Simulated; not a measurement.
**GeH$_{4}$O···NH$_{3}$: density, localisation and related maps**

```xyz
10

Ge   -1.2489   -0.3830   -0.3538
N     1.7555   -0.1979    0.1598
H    -0.5879   -0.5017   -1.7302
H    -0.9165   -1.5544    0.5751
H    -2.7863   -0.2790   -0.5251
H     1.3927    0.6808    0.5132
O    -0.7614    1.1642    0.4211
H     2.2354   -0.6647    0.9187
H     2.4429    0.0130   -0.5523
H    -1.5254    1.7227    0.5735
```

The product side of a reaction path; geometry: PBE0-D4/def2-TZVP.

These are results of an electronic-structure code, RKS PBE0-D4/def2-TZVPP, not measurements.

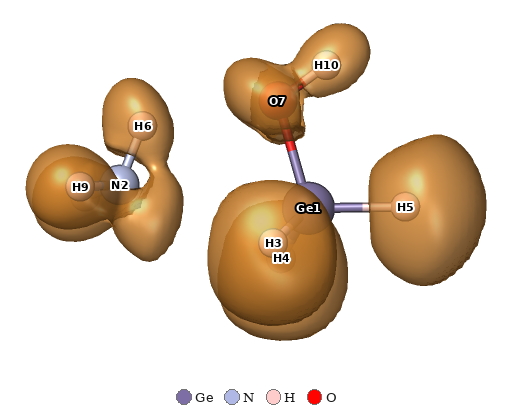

Figure 1. Isosurface of the electron localisation function at 0.8 (orange), seen across its widest extent. Core shells and regions of very low density are left out.

Question: What do the ELF domains correspond to?

Answer: The ELF exceeds this value in three regions around hydrogen nuclei, one joined region spread over several atoms (H, N), in which their bonds and any lone pairs are merged and one joined region spread over several atoms (H, O), in which their bonds and any lone pairs are merged.


Ge1···N2 (3.05 Å): the ELF dips to about 0.05 between them. Ge–O (1.80 Å): the ELF peaks at about 0.85 in the valence shell of O, 0.6 Å from its nucleus, and is about 0.35 at the midpoint.

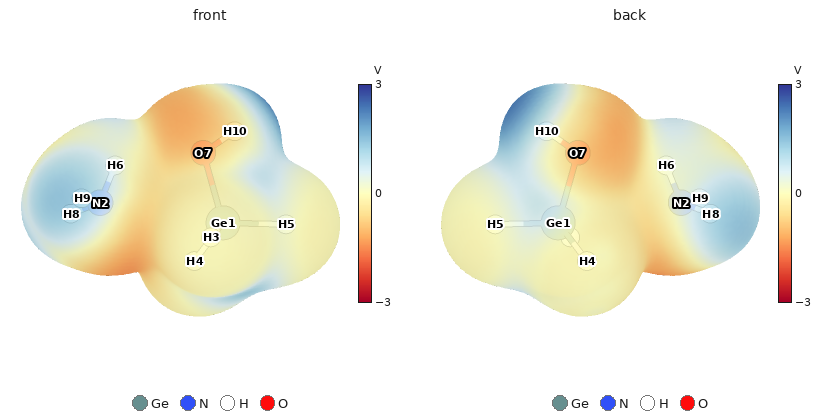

Figure 2. The molecular electrostatic potential painted on the density surface at 0.002 e/bohr³, seen from the front and from behind; red is negative and blue positive.

Question: Where is the surface potential most negative and most positive?

Answer: The most negative region (about −1.4 V) lies over N2, the most positive (about +2.2 V) over H10. N2 is a likely acceptor of a hydrogen bond.

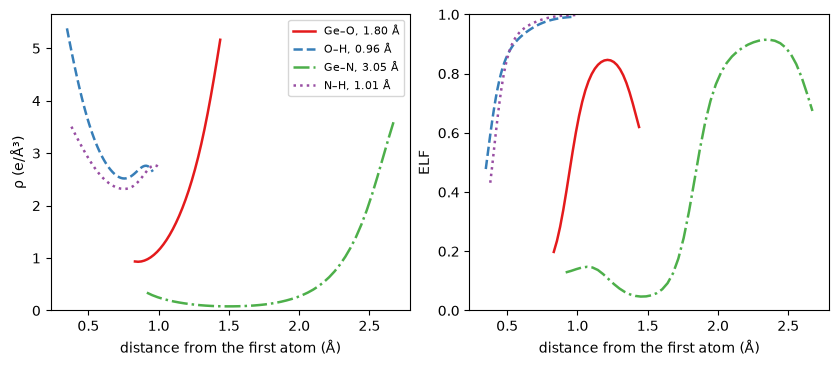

Figure 3. Electron density and electron localisation function along straight lines between neighbouring atoms. The curves leave out the atomic cores.

Question: Compare the contacts.

Answer: Ge–O (1.80 Å): ρ at the midpoint is about 0.95 e/Å³; the ELF peaks at about 0.85 in the valence shell of O, 0.6 Å from its nucleus, and is about 0.35 at the midpoint.
O–H (0.96 Å): the density is about 3.8 e/Å³ at the midpoint; the ELF climbs to about 1 towards the hydrogen, as it does in any bond to H; a covalent bond by its length.
Ge1···N2 (3.05 Å): the density falls to about 0.08 e/Å³ on the way; the ELF dips to about 0.05 between them.
N–H (1.01 Å): ρ is about 2.9 e/Å³ halfway; the ELF climbs to about 1 towards the hydrogen; a covalent bond by its length.

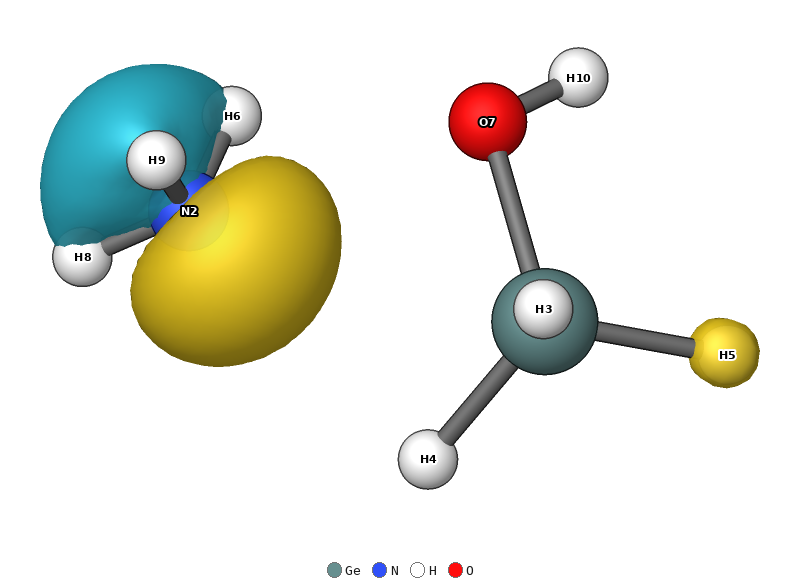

Figure 4. The HOMO at ±0.2 Å⁻³ᐟ² (yellow and cyan are the two phases), seen at a tilt.

Question: Where does this orbital lie, and at what energy?

Answer: Its weight (Hirshfeld) is mainly on N2 (about 70 %); largely a lone pair of N2. Its energy is −7.52 eV.

Timing: the PBE0-D4/def2-TZVPP run behind this (10 atoms in its input) took 1.8 s on 4 threads of Arm Neoverse V1. The command was `dft run in.yaml --threads 4 --pin off --events-out ev --progress --plain --max-ram 9574MiB`. The host was shared, and the program was a development build.
